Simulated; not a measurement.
**Single-point calculation of BeH2**

BeH2 (3 atoms in the cell), computed with independent-particle optics of PBE bands, plane waves, PAW, no spin polarisation.

The structure was built on a prototype by a generator. The geometry comes from this level: r2SCAN.

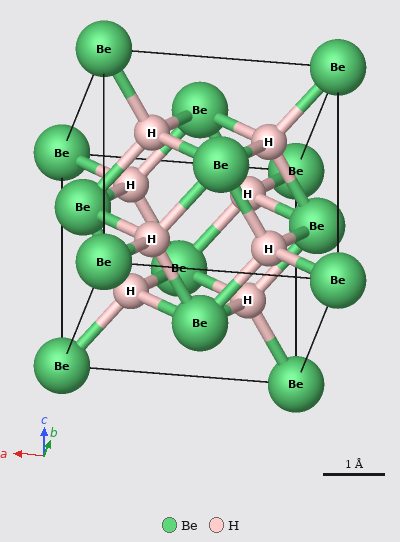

*The input geometry (ball-and-stick view of the cell 4 times as large as that of the calculation, set on its symmetry axes, seen at an oblique angle). An atom can appear more than once, as a periodic image.*

## The input
```yaml
crystal:
  lattice:
    - [0.0, 1.9749473532, 1.9749473532]
    - [1.9749473532, 0.0, 1.9749473532]
    - [1.9749473532, 1.9749473532, 0.0]
  atoms:
    - { symbol: Be, position: [0.0, 0.0, 0.0] }
    - { symbol: H, position: [0.25, 0.25, 0.25] }
    - { symbol: H, position: [0.75, 0.75, 0.75] }
kpoints:
  mp_grid: { grid: [8, 8, 8] }
hamiltonian:
  xc: pbe
scf:
  occupations: { method: fermi_dirac, width: 0.02 }
output:
  optics:
    e_range: [0, 12]
    de: 0.05
    sigma: 0.1
    bands: { spectra_wanted_up_to: 12 }
```

Hardware: 4 threads of Arm Neoverse V2, 24 GiB of memory available, shared host.

Launch command:
```bash
dft run input.yaml --threads 4 --pin off --max-ram 3686MiB --backend cpu --events-out ev --progress --plain --runs-dir out
```

## The program's output
```
Engine: dft, aarch64-unknown-linux-gnu
Pseudopotentials: kind: paw
Pseudopotential: Be, paw, valence charge 2, recommended cutoff 420 eV (normal), Be.paw
Pseudopotential: H, paw, valence charge 1, recommended cutoff 420 eV (normal), H.paw
Functional definition: PBE
  parameter kappa = 0.804
  parameter beta = 0.06672455060314922
  exchange = pbe_x(kappa = kappa, mu = beta*pi^2/3)
  correlation = pbe_c(beta = beta)
Crystal: 3 atoms, lattice volume = 15.406 Å³
Basis set: ecut = 420 eV, 307 PW (Γ)
Bands: 6, of which v1, the nominal top of the filled ones, is band 2 counted from 1 (1 counted from 0)
Symmetry: 48 space group operations
Space group: Fm-3m (ITA 225), of the structure as read, at distance tolerance 2.5e-5 Å
k-points: 29 of 512
Non-local potential: Be, projectors of the file, l = 0: 2, l = 1: 2, l = 2: 1
Non-local potential: H, projectors of the file, l = 0: 2, l = 1: 1
PAW form: soft (Blöchl's): semilocal exchange-correlation on the pseudo side does not see the compensation charge
PAW one-centre angular grid: Be, 110 points (default); XC on 64 Gauss nodes
PAW one-centre angular grid: H, 110 points (default); XC on 64 Gauss nodes
Initial density: superposition of atomic densities (neutral atoms: chi_scale 0, normalization atom), corrected by the library's trained network
Initial wavefunctions: pseudopotential atomic-orbital guess
Functional: x = pbe(κ = 0.804, μ = 0.2195149727645171), c = pbe(β = 0.06672455060314922)
SCF iter   1: F=—  HF=-123.146867 eV  |F-HF|=—  |Δ(HF+E_count)|=         —  Δρ=3.92e-3  dr2=2.30e-3  ethr=1.77e-3  ⟨swp⟩=5.4  Hψ=1556  notcnv=0
preconditioner: auto → none  [insulator: Δε(μ)=0.352 eV  Ē_g=14.017 eV  σ=0.020 eV  W_gap=1.00  n_scr=0 (ndim 8)  ℏωp=18.9 eV  f_vac=0.000  D(μ)=0.00/eV (n_scr^D=0)  ε∞_Penn≈2.8]
SCF iter   2: F=—  HF=-123.148190 eV  |F-HF|=—  |Δ(HF+E_count)|=   1.32e-3  Δρ=1.99e-3  dr2=6.11e-4  ethr=5.74e-5  ⟨swp⟩=2.4  Hψ=514  notcnv=0  defer=2
SCF iter   3: F=—  HF=-123.148646 eV  |F-HF|=—  |Δ(HF+E_count)|=   4.56e-4  Δρ=1.18e-4  dr2=8.41e-7  ethr=1.53e-5  ⟨swp⟩=2.6  Hψ=334  notcnv=0  defer=2
SCF iter   4: F=—  HF=-123.148646 eV  |F-HF|=—  |Δ(HF+E_count)|=   3.17e-8  Δρ=1.96e-5  dr2=5.58e-8  ethr=2.10e-8  ⟨swp⟩=1.2  Hψ=181  notcnv=0  defer=2
SCF iter   5: F=—  HF=-123.148646 eV  |F-HF|=—  |Δ(HF+E_count)|=   5.15e-8  Δρ=1.84e-6  dr2=3.72e-10  ethr=1.39e-9  ⟨swp⟩=2.1  Hψ=213  notcnv=0  defer=2
SCF iter   6: F=-123.148646 eV  HF=-123.148646 eV  |F-HF|=6.34e-12  |Δ(HF+E_count)|=  8.48e-10  Δρ=1.42e-7  dr2=1.32e-12  ethr=1.00e-12  ⟨swp⟩=3.1  Hψ=401  notcnv=0
SCF 1 converged in 6 iterations: F = -123.148646 eV  dr2 = 1.32e-12
  greatest PAW one-centre occupation: 0.341 electrons in one spin orbital (limit 2), on the H atom at site 2 (counted from 0), in its partial waves of l = 0
```

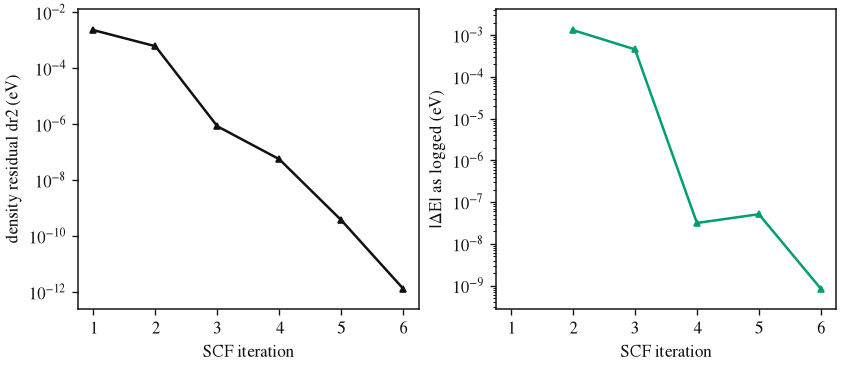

*Convergence of the self-consistent field: density residual dr2 and size of the energy change against the SCF iteration.*

The residual falls at every step.

```
NSCF: frozen V_eff on 29 k-points
Optics k sum: 0 of 29 k-points
Optics k sum: 2 of 29 k-points
Optics k sum: 3 of 29 k-points
Optics k sum: 5 of 29 k-points
Optics k sum: 6 of 29 k-points
Optics k sum: 8 of 29 k-points
Optics k sum: 9 of 29 k-points
Optics k sum: 11 of 29 k-points
Optics k sum: 12 of 29 k-points
Optics k sum: 14 of 29 k-points
Optics k sum: 15 of 29 k-points
Optics k sum: 16 of 29 k-points
Optics k sum: 18 of 29 k-points
Optics k sum: 19 of 29 k-points
Optics k sum: 21 of 29 k-points
Optics k sum: 22 of 29 k-points
Optics k sum: 24 of 29 k-points
Optics k sum: 25 of 29 k-points
Optics k sum: 27 of 29 k-points
Optics k sum: 28 of 29 k-points
Optics k sum: 29 of 29 k-points
Optics k sum: 0 of 29 k-points
Optics k sum: 2 of 29 k-points
Optics k sum: 3 of 29 k-points
Optics k sum: 5 of 29 k-points
Optics k sum: 6 of 29 k-points
Optics k sum: 8 of 29 k-points
Optics k sum: 9 of 29 k-points
Optics k sum: 11 of 29 k-points
Optics k sum: 12 of 29 k-points
Optics k sum: 14 of 29 k-points
Optics k sum: 15 of 29 k-points
Optics k sum: 16 of 29 k-points
Optics k sum: 18 of 29 k-points
Optics k sum: 19 of 29 k-points
Optics k sum: 21 of 29 k-points
Optics k sum: 22 of 29 k-points
Optics k sum: 24 of 29 k-points
Optics k sum: 25 of 29 k-points
Optics k sum: 27 of 29 k-points
Optics k sum: 28 of 29 k-points
Optics k sum: 29 of 29 k-points
Optics k sum: 0 of 29 k-points
Optics k sum: 2 of 29 k-points
Optics k sum: 3 of 29 k-points
Optics k sum: 5 of 29 k-points
Optics k sum: 6 of 29 k-points
Optics k sum: 8 of 29 k-points
Optics k sum: 9 of 29 k-points
Optics k sum: 11 of 29 k-points
Optics k sum: 12 of 29 k-points
Optics k sum: 14 of 29 k-points
Optics k sum: 15 of 29 k-points
Optics k sum: 16 of 29 k-points
Optics k sum: 18 of 29 k-points
Optics k sum: 19 of 29 k-points
Optics k sum: 21 of 29 k-points
Optics k sum: 22 of 29 k-points
Optics k sum: 24 of 29 k-points
Optics k sum: 25 of 29 k-points
Optics k sum: 27 of 29 k-points
Optics k sum: 28 of 29 k-points
Optics k sum: 29 of 29 k-points
Optics k sum: 0 of 29 k-points
Optics k sum: 2 of 29 k-points
Optics k sum: 3 of 29 k-points
Optics k sum: 5 of 29 k-points
Optics k sum: 6 of 29 k-points
Optics k sum: 8 of 29 k-points
Optics k sum: 9 of 29 k-points
Optics k sum: 11 of 29 k-points
Optics k sum: 12 of 29 k-points
Optics k sum: 14 of 29 k-points
Optics k sum: 15 of 29 k-points
Optics k sum: 16 of 29 k-points
Optics k sum: 18 of 29 k-points
Optics k sum: 19 of 29 k-points
Optics k sum: 21 of 29 k-points
Optics k sum: 22 of 29 k-points
Optics k sum: 24 of 29 k-points
Optics k sum: 25 of 29 k-points
Optics k sum: 27 of 29 k-points
Optics k sum: 28 of 29 k-points
Optics k sum: 29 of 29 k-points
Optics k sum: 0 of 29 k-points
Optics k sum: 2 of 29 k-points
Optics k sum: 3 of 29 k-points
Optics k sum: 5 of 29 k-points
Optics k sum: 6 of 29 k-points
Optics k sum: 8 of 29 k-points
Optics k sum: 9 of 29 k-points
Optics k sum: 11 of 29 k-points
Optics k sum: 12 of 29 k-points
Optics k sum: 14 of 29 k-points
Optics k sum: 15 of 29 k-points
Optics k sum: 16 of 29 k-points
Optics k sum: 18 of 29 k-points
Optics k sum: 19 of 29 k-points
Optics k sum: 21 of 29 k-points
Optics k sum: 22 of 29 k-points
Optics k sum: 24 of 29 k-points
Optics k sum: 25 of 29 k-points
Optics k sum: 27 of 29 k-points
Optics k sum: 28 of 29 k-points
Optics k sum: 29 of 29 k-points
Optics k sum: 0 of 29 k-points
Optics k sum: 2 of 29 k-points
Optics k sum: 3 of 29 k-points
Optics k sum: 5 of 29 k-points
Optics k sum: 6 of 29 k-points
Optics k sum: 8 of 29 k-points
Optics k sum: 9 of 29 k-points
Optics k sum: 11 of 29 k-points
Optics k sum: 12 of 29 k-points
Optics k sum: 14 of 29 k-points
Optics k sum: 15 of 29 k-points
Optics k sum: 16 of 29 k-points
Optics k sum: 18 of 29 k-points
Optics k sum: 19 of 29 k-points
Optics k sum: 21 of 29 k-points
Optics k sum: 22 of 29 k-points
Optics k sum: 24 of 29 k-points
Optics k sum: 25 of 29 k-points
Optics k sum: 27 of 29 k-points
Optics k sum: 28 of 29 k-points
Optics k sum: 29 of 29 k-points
output.optics: what the bands over the 9 summed would add to eps1, eps2 and the energy-loss function is held between a lower and an upper bound (5 Lanczos steps). eps1, eps2 and their loss function (loss_summed_bands) are given on every row as the summed bands alone make them. Along an axis, on a row where the two bounds hold the loss function to about 1 % of the greater of itself and 0.5 % of |1/eps|, its cell (loss_completed) is given, with the completed eps1 and eps2 that it is formed of (a cell that is left empty reads nan in the table and null in the record). The two bounds hold it so along every axis on all 240 rows up to 12.000 eV. The run works to bound the rows up to 12.000 eV and no higher ones: a peak of the loss function over that energy may be left empty with no warning. To have the run work for it, set output.optics.bands.spectra_wanted_up_to to a higher energy. perfect_screening_sum, loss_f_sum_n_eff and, beside carriers, perfect_screening_limit are those of loss_summed_bands: over the bounded function the two sums would run over rows that are not all bounded, and lack what the bands left out lay past the top of the energy grid. Bounded is said of the bands left out alone, which are those that the basis at basis.ecutwfc holds: it says nothing of that cutoff, of the k-point mesh, of what the sum inside its cells errs by (eps2_relative_error), of the factors of all_electron_strengths, nor of how far the SCF is converged. The bands left out are taken at the k-points, and what their mean over the points' cells stands off that by is in neither bound: the run's estimate of it, which the test of a row counts in, is 0.12 % of |eps| at the most among the values given; where the mean stood off by over 0.5 % the points' spread read 0.1 to 3 times that
SCF converged after 6 iterations
Free energy (F): -123.148646 eV
Harris-Foulkes:  -123.148646 eV  (|F-HF|=6.34e-12)
Internal energy: -123.148641 eV  (E = F + TS)
E sigma→0 (E₀):  -123.148644 eV
Entropy (-TS):   -0.000005 eV (-0.002 meV/atom)
Fermi energy:    6.322104 eV
--- Per-component energies (eV) ---
  E_band       = -2.234018
  E_kinetic    = 47.604677
  E_local      = -17.482084  (includes V_loc(G=0)·N_el)
  E_nonlocal   = 6.931055
  E_hartree    = 3.671546
  E_xc         = -37.744661
  E_vxc        = -44.169037  (∫ρ·V_xc dr)
  E_paw        = -60.316614  (= ΣΔE_a)
  E_vpaw       = -2.459347  (= ΣTr[D̂ρ^β])
  E_aug_tail   = -0.002375  (compensation charges beyond the density's cutoff)
  E_ewald      = -65.810186
  E_smearing   = -0.000005  (= −TS)
  E_closure    = -0.000000  (closes the sum)
  Σ components = -123.148646   (vs F -123.148646, Δ=0.00e0)
--- Band table (eV; the first three rows and the last of 29) ---
  k-point 0: bands = ["-7.7754", "10.0338", "15.6366", "15.6366", "15.6366", "21.1885"]
  k-point 1: bands = ["-7.4060", "8.7640", "14.2632", "15.0878", "15.0878", "22.0904"]
  k-point 2: bands = ["-6.2973", "5.2740", "14.2241", "14.2241", "14.2413", "20.7874"]
  k-point 28: bands = ["-0.0414", "-0.0414", "6.1167", "7.3817", "18.1078", "18.1078"]
```

## File optics_head.txt
```
# E[eV]	eps2_interband_xx	eps2_interband_yy	eps2_interband_zz	eps2_interband_xy	eps2_interband_xz	eps2_interband_yz	eps1_interband_xx	eps1_interband_yy	eps1_interband_zz	eps1_interband_xy	eps1_interband_xz	eps1_interband_yz	eps2_xx	eps2_yy	eps2_zz	eps2_xy	eps2_xz	eps2_yz	eps1_xx	eps1_yy	eps1_zz	eps1
# format = dft-optics/6
# intraband_term = drude
# n_periodic_directions = 3
# eps1_interband_at_0(xx yy zz xy xz yz) = 6.934353 6.934353 6.934353 0.000000 0.000000 -0.000000
# eps1_interband_at_0_completed(xx yy zz) = 6.948338 6.948338 6.948338
# k_sum = mesh_cells
# eps2_relative_error = 0.0016
# drude_weight_relative_error = 0.0500
# eps1_interband_at_0_relative_error = 0.0500
# f_sum_interband_n_eff(xx yy zz) = 3.070893 3.070893 3.070893
# f_sum_interband_n_eff_momentum_only(xx yy zz) = 3.028290 3.028290 3.028290
# fermi_ev = 6.249790
# fermi_mp_grid = 8 8 8
# fermi_mp_shift = 0 0 0
# occupation_method = fermi_dirac
# smearing_width_ev = 2e-2
# drude_damping_ev = 0e0
# drude_plasma_energy_squared_ev2(xx yy zz xy xz yz) = 59.447699 59.447699 59.447699 0.000000 -0.000000 0.000000
# drude_plasma_energy_ev(xx yy zz) = 7.710233 7.710233 7.710233
# f_sum_intraband_n_eff(xx yy zz) = 0.664228 0.664228 0.664228
# unresolved_interband_energy_squared_ev2(xx yy zz xy xz yz) = 0.000000 0.000000 0.000000 0.000000 0.000000 0.000000
# f_sum_unresolved_interband_n_eff(xx yy zz) = 0.000000 0.000000 0.000000
# f_sum_n_eff(xx yy zz) = 3.735120 3.735120 3.735120 of n_electrons = 4.000000
# loss_f_sum_n_eff(xx yy zz) = 3.735121 3.735121 3.735121
# perfect_screening_sum(xx yy zz) = 1.000000 1.000000 1.000000
# perfect_screening_sum_on_rows(xx yy zz) = 0.999994 0.999994 0.999994
# perfect_screening_limit(xx yy zz) = 1.000000 1.000000 1.000000
# the maxima of the summed bands' own loss function (the loss_summed_bands columns) are measured between the rows too: peak_sampling_summed_bands says what part of their heights the rows count for, and missed_extrema_summed_bands lists those of which they count for under four fifths, the half width
# peak_sampling_summed_bands_xx(least_part_sampled least_sampled_at_ev n_extrema n_missed) = 9.341760e-1 2.8217028595809635 4 0
# peak_sampling_summed_bands_yy(least_part_sampled least_sampled_at_ev n_extrema n_missed) = 9.341760e-1 2.821702859580962 4 0
# peak_sampling_summed_bands_zz(least_part_sampled least_sampled_at_ev n_extrema n_missed) = 9.341760e-1 2.821702859580962 4 0
# peak_sampling_completed and missed_extrema_completed say the same of the loss function that is bounded in the bands left out (the loss_completed columns), of its maxima between two points that are bounded alone
# peak_sampling_completed_xx(least_part_sampled least_sampled_at_ev n_extrema n_missed) = 9.455858e-1 2.8196025359485493 4 0
# peak_sampling_completed_yy(least_part_sampled least_sampled_at_ev n_extrema n_missed) = 9.455858e-1 2.8196025359485493 4 0
# peak_sampling_completed_zz(least_part_sampled least_sampled_at_ev n_extrema n_missed) = 9.455858e-1 2.8196025359485493 4 0
# n_bands = 9
# n_bands_set_by = photon_energy
# the loss_summed_bands columns' heights are not shown to be converged in n_bands (drawn for output.optics.bands)
# valid_up_to_ev = 18.729594
# evaluated_top_ev = 37.350000
# all_electron_strengths = true
# band_completion = completed
# the eps1, eps2 and loss_summed_bands columns, and eps_inf_summed_bands or eps1_interband_at_0, are the summed bands' own on every row. eps_inf is eps_inf_completed where that is given along all three axes. loss_summed_bands is the loss function of that eps1 and eps2 (beside carriers the total's).
# response = whole
# tolerance = 0.01
# method = lanczos_chains
# lanczos_steps = 5
# chains_run = together
# ended_by = wanted_rows_settled
# boundable_up_to_ev = 18.729594
# wanted_up_to_ev = 12.000000
# the run works to bound the rows up to wanted_up_to_ev and no higher ones, so that a peak of the completed columns over that energy may read nan with no warning: a higher spectra_wanted_up_to under output.optics.bands (a deck at auto types it in the place of auto) has the run work for it too
# change_inside_cells = 0.0012 (estimated)
# the bands left out are taken at the k-points, and what their mean over the points' cells stands off that by is in neither bound: this much, as a part of |eps| at the most among the values given, which the test of a row counts in (under method = linear_solves it holds an estimate of how far a sum a
# bound_at_0(xx yy zz) = bounded bounded bounded
# rows_by_bound_xx(bounded bounds_too_wide limited_by_band_error limited_by_mesh_spread above_boundable_range not_finite) = 240 0 0 0 0 0
# rows_by_bound_yy(bounded bounds_too_wide limited_by_band_error limited_by_mesh_spread above_boundable_range not_finite) = 240 0 0 0 0 0
# rows_by_bound_zz(bounded bounds_too_wide limited_by_band_error limited_by_mesh_spread above_boundable_range not_finite) = 240 0 0 0 0 0
# bounded_ranges_ev_xx = 0.050000-12.000000
# bounded_ranges_ev_yy = 0.050000-12.000000
# bounded_ranges_ev_zz = 0.050000-12.000000
```

## Summary

```tsv
quantity	value
outcome	converged
space group (tolerance 0.01 Å)	Fm-3m (225)
electrons treated	4
free energy	−123.1486 eV
Fermi energy	6.322 eV
band gap	none (metallic)
wall time	2.2 s (CPU time 7.5 s)
peak memory	0.47 GiB
```

## Remarks

The program warns: the optical spectrum is taken on partly filled bands.
